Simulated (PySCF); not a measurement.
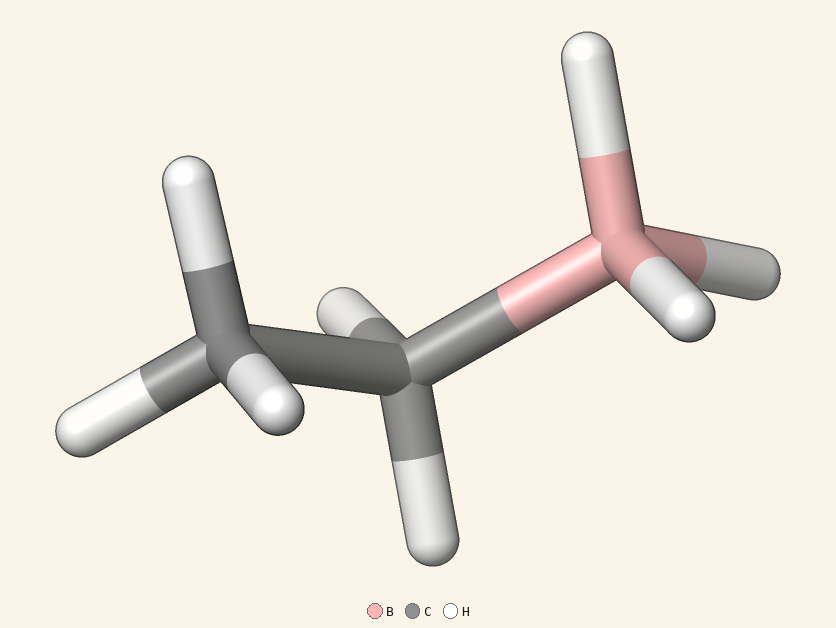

The species has charge −1 and is a spin singlet. Computed geometry: GFN2-xTB optimisation. No frequency run is at hand to confirm it as a minimum. Level of theory: CAM-B3LYP/def2-SVPD, gas phase (PySCF 2.14.0).

Predict the main results.

The species is C₂H₈B⁻ (`[BH3-]CC`).
- HOMO energy (Kohn–Sham orbital): −3.38 eV
- mean static polarisability: 58.7 bohr³

The geometry is semi-empirical. Around B such bond lengths and angles can be off by a tenth of an ångström or more and by several degrees, and values that hang on the shape move with them.

Time and hardware: the TDDFT CAM-B3LYP/def2-SVPD run behind this (11 atoms in its input) took 7.5 s of wall time on one thread (processor not recorded).
